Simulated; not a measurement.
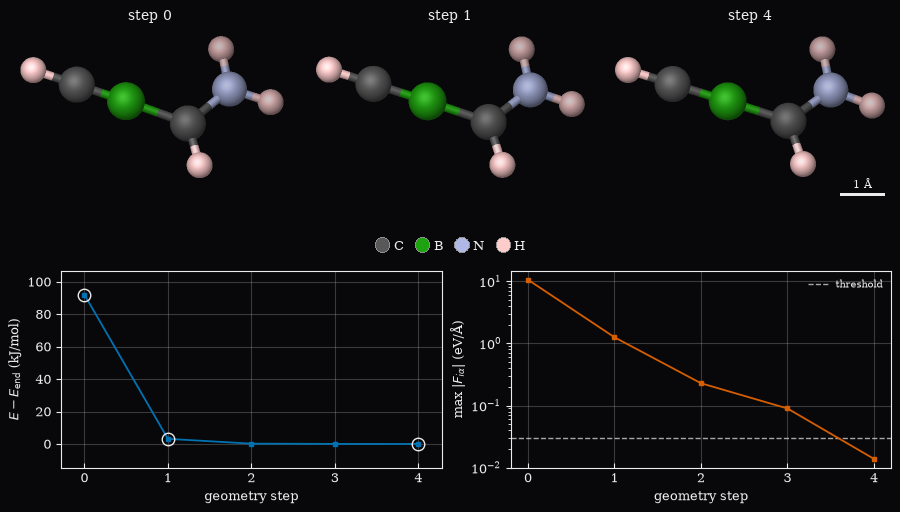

Frames of a relaxation of C$_{2}$H$_{4}$BN, marked on the history of the run. The picture is a ball-and-stick view, seen at a tilt.



Computed with RKS PBE-D4/def2-SVP. Set-up: force threshold 0.03 eV/Å; at most 250 steps.

What happens along the run?

Answer. The energy falls by 92.1 kJ/mol in 4 geometry steps. The largest force component goes from 11 to 0.014 eV/Å. The largest move after the best rigid fit is that of an H atom, 0.13 Å. By element the largest moves are H 0.13 Å, C 0.10 Å, B 0.04 Å, N 0.04 Å. Among the contacts that change: B–C 1.207 → 1.345 Å, C–H 1.060 → 1.108 Å, C–N 1.388 → 1.343 Å, B–C 1.527 → 1.483 Å. Bond angles that change, for instance: N–C–H 119.1° → 112.8°, B–C–N 120.3° → 125.7°, H–N–H 114.3° → 117.7°. From step 0 to 1: an H atom moves most (0.10 Å), energy −88.9 kJ/mol. From step 1 to 4: an H atom moves most (0.04 Å), energy −3.15 kJ/mol.

```json
{"step": "0", "E − E(0), kJ/mol": "0.00", "largest force component, eV/Å": "10.6071"}
{"step": "1", "E − E(0), kJ/mol": "-88.90", "largest force component, eV/Å": "1.2566"}
{"step": "2", "E − E(0), kJ/mol": "-91.87", "largest force component, eV/Å": "0.2288"}
{"step": "3", "E − E(0), kJ/mol": "-92.04", "largest force component, eV/Å": "0.0898"}
{"step": "4", "E − E(0), kJ/mol": "-92.05", "largest force component, eV/Å": "0.0139"}
```

Timing: a run of the calculation behind this (8 atoms in its input) needed 10 s of wall time on 2 threads of Intel Xeon Platinum 8259CL. Command: `dft run in.yaml --threads 2 --pin off --events-out ev --progress --plain --max-ram 4352MiB`. The host was shared, so the time is rough. The program was a development build.
